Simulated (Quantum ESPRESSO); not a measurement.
# Energy and gap at +3 % biaxial strain: 2H-WSSe, 1 layer

**Set-up.** Quantum ESPRESSO 7.5 driven by ASE, PBE, GBRV ultrasoft, ESM (bc1); atomic heights clamped; cell area 9.161 Å² at zero strain.

```tsv
strain (%)	energy (meV a cell)	gap on the mesh (eV)
−3	116.68	1.799
−1.5	28.92	1.810
0	0.00	1.695
+1.5	23.27	1.506
```

**Question.** What are energy and gap at +3 %, and how stiff is the sheet?

**Fit.** About zero, E'' = (28.92 + 23.27 − 2 × 0.00)/1.5² = 23.20 meV per %² and E' = (23.27 − 28.92)/3 = −1.88 meV per %. With E = A K ε², where K = (C11 + C22)/2 + C12 (C11 + C12 for a hexagonal sheet), K = 23.20 × 10/(2 × 9.161) × 16.02 = 203 N/m. The parabola gives E(+3 %) = 0.00 + 3 × (−1.88) + 4.5 × 23.20 = 98.7 meV. Continuing the last slope, the gap is 2 × 1.506 − 1.695 = 1.317 eV.

What the calculation gave: E = 93.6 meV and the gap 1.281 eV. The parabola misses by +5.1 meV, too high, since bonds soften under tension. The gap's line misses by +0.036 eV: the gap is not linear in strain.

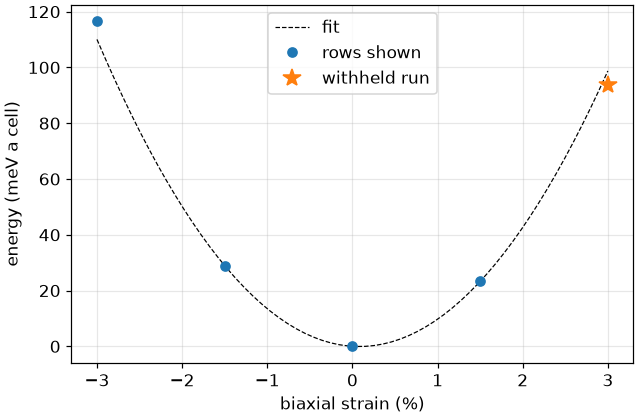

The rows shown, the fit and the withheld run.

**Limits.** Clamped heights stiffen sheets with several planes. Semilocal gap, no spin-orbit coupling.

Run time: 9.1 min on 2 MPI ranks of Arm Neoverse N1, shared host (Quantum ESPRESSO, whole script of 5 runs, PBE, WSeS, k-mesh 12×12×1, cutoff 40 Ry).

[Logs are printed without paths, hosts, clocks, repeated set-up lines and the standing remarks that a program may print on its own settings, such as how far it seeks lower states.]
